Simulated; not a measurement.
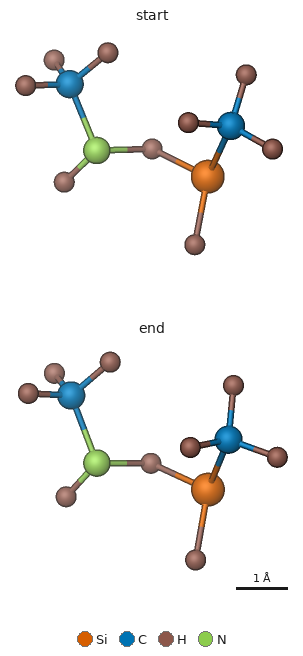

The structure of C2H9NSi before (top) and after (bottom) a constrained relaxation, at one scale.

The picture is a ball-and-stick view, seen at a tilt.

The reaction that was planned forms Si1–H3, Si1–N4 and breaks H3–N4 (atoms numbered from 1 in input order).

The calculation used an electronic-structure code, RKS PBE0-D4/def2-SVP. Settings: held fixed: the distance between atoms 1 (Si) and 3 (H), the distance between atoms 1 (Si) and 4 (N), the distance between atoms 3 (H) and 4 (N), counting from 1; force threshold 0.08 eV/Å; at most 120 steps.

> Summarise the run.

The largest moves after the best rigid fit, 0.26 Å, are those of H atoms. By element the largest moves are H 0.26 Å, C 0.05 Å, N 0.05 Å, Si 0.01 Å. Some distances before and after: H–Si 1.469 → 1.514 Å, C–H 1.090 → 1.101 Å, C–Si 1.902 → 1.894 Å, H–N 1.011 → 1.017 Å. Bond angles that change, for instance: C–N–H 112.7° → 115.6°, Si–C–H 111.2° → 108.5°. The optimiser took 6 steps.

Time and hardware: the PBE0-D4/def2-SVP run behind this (13 atoms in its input) needed 11 s of wall time on 4 threads (processor not recorded). The program was a development build.
